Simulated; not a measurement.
F$_{2}$GeH$_{3}$Sb (SMILES [F][GeH]([F])[SbH2])

```xyz
7

F    -1.2958   -2.0825    0.0423
F    -1.4144   -0.3986    2.2011
Ge   -0.3315   -1.4557    1.3458
Sb    1.5628    0.0094    0.3087
H    -0.0505   -2.6415    2.2857
H     2.4262   -1.4309   -0.0507
H     2.2972    0.0857    1.8591
```

Geometry: PBE0-D3(BJ)/def2-SVP; core potentials replace the inner electrons of Sb.

Computed with isolated molecule in a Gaussian basis; Kohn-Sham density functional theory, functional PBE0.

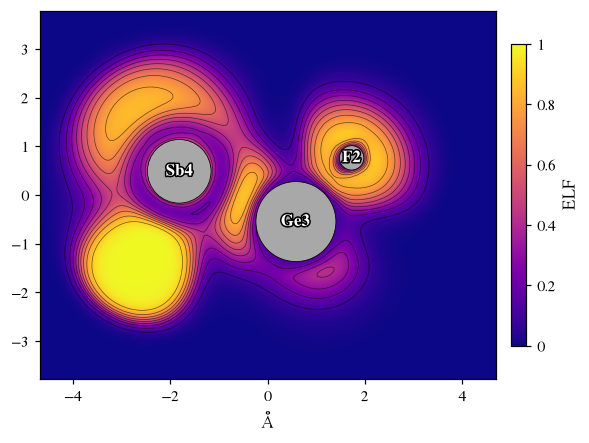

Figure 1. Electron localisation function on the plane of atoms F2, Ge3 and Sb4. Grey discs cover the atomic cores.

Read the bonding off the picture.

Atoms in the plane: F, Ge and Sb.
Ge–F (1.74 Å): the ELF peaks at about 0.80 in the valence shell of F, 0.5 Å from its nucleus, and is about 0.25 at the midpoint.
Ge–Sb (2.61 Å): the ELF peaks at about 0.85 between the atoms: localised, covalent bonding.
The ELF also peaks beside F2 and Sb4, away from the bonds: lone-pair regions.

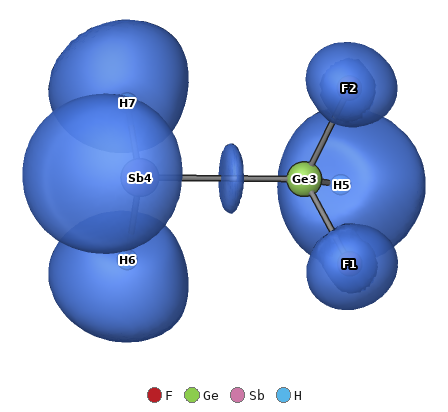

Figure 2. Isosurface of the electron localisation function at 0.8 (blue), seen at a tilt. Core shells and regions of very low density are left out.

What do the ELF domains correspond to?

The ELF exceeds this value in one region between bonded Ge–Sb atoms (shared pairs), three regions around hydrogen nuclei, one lobe on Sb, pointing away from the bonds (lone pairs) and two regions wrapped around F (the valence shell of each).

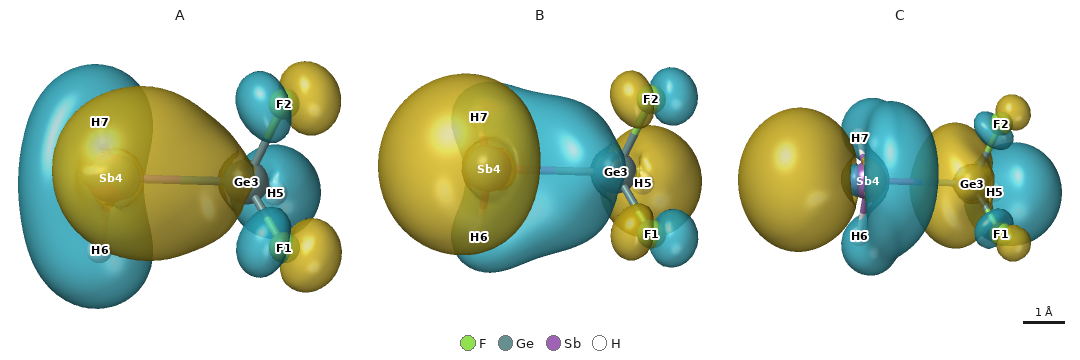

Figure 3. Three frontier orbitals at ±0.06 Å⁻³ᐟ² (yellow and cyan are the two phases), in no order.

Order the three orbitals by energy and name them.

A is the HOMO−1 (−9.08 eV). Its weight (Hirshfeld) is mainly on Sb4 (about 50 %), Ge3 (about 15 %), H7 (about 10 %) and H6 (about 10 %). B is the HOMO (−7.99 eV). By Hirshfeld shares it lies mainly on Sb4 (about 60 %), Ge3 (about 20 %) and H5 (about 10 %). C is the LUMO (−1.34 eV). It lies mainly on Sb4 (about 55 %), Ge3 (about 25 %) and H5 (about 10 %).

What is the HOMO–LUMO gap?

6.65 eV between the orbital energies.

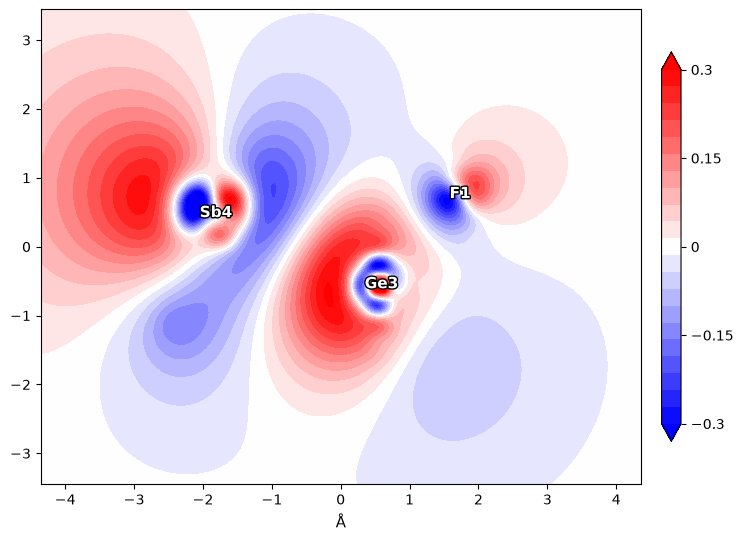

Figure 4. The LUMO on the plane of atoms F1, Ge3 and Sb4 (values in Å⁻³ᐟ²; the overall sign is arbitrary).

Where does this orbital lie, and at what energy?

Its weight (Hirshfeld) is mainly on Sb4 (about 55 %), Ge3 (about 25 %) and H5 (about 10 %). Its energy is −1.34 eV.

Time and hardware: the run behind this (7 atoms in its input) took 18 s (wall time) on one thread of Intel Xeon Platinum 8259CL (Skylake/Cascade Lake). Command: `dft run input.yaml --threads 1 --pin off --max-ram 2610MiB --events-out events.jsonl --progress --plain --runs-dir runs`. The host was shared with other jobs. The program was a development build.
